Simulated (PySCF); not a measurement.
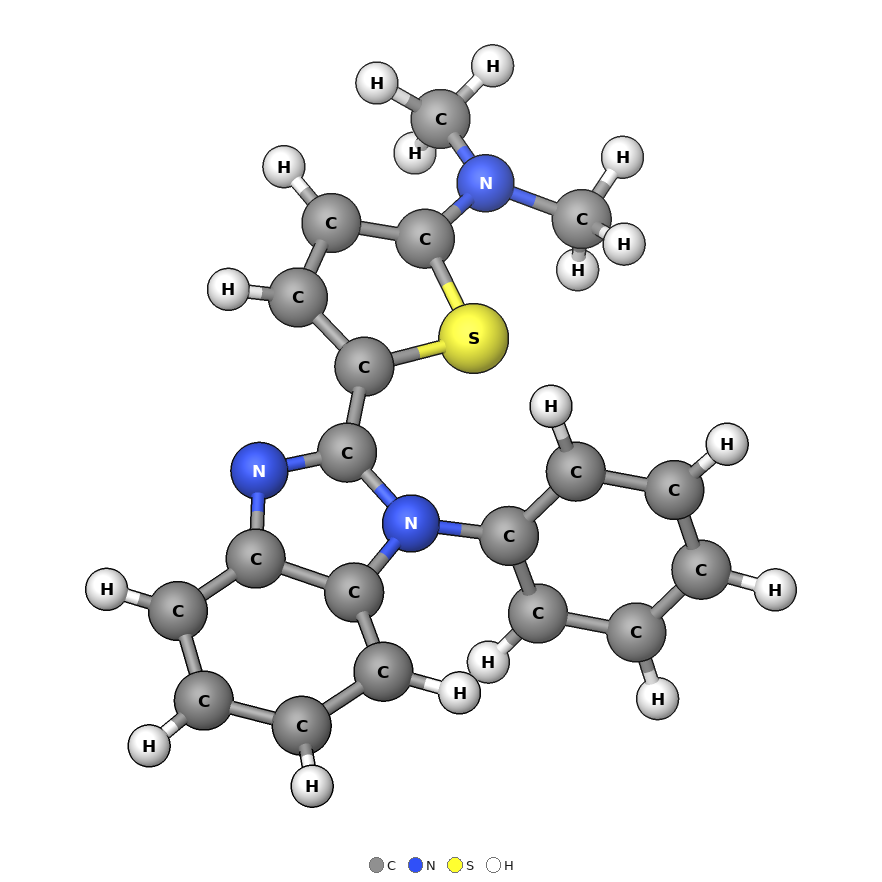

Geometry: a frame of a GFN2-xTB molecular-dynamics simulation, not a minimum. Method: PBE0/6-31G*, gas phase (PySCF 2.14.0). Excitations: vertical, Tamm–Dancoff approximation.

Q: Give the brightest of the 5 lowest singlets at this level.

A: 4.01 eV.

Q: What is the lowest vertical singlet excitation?

A: 3.64 eV.

Q: Give the HOMO energy (Kohn–Sham orbital) at this level.

A: −4.85 eV.

Q: Give the dipole moment at this level.

A: 4.93 D.

Run time: the PySCF run behind this (40 atoms in its input) took 40 s (wall time) on one thread of AMD EPYC 7R43, with a peak memory of 0.69 GiB. The host was shared with other jobs.
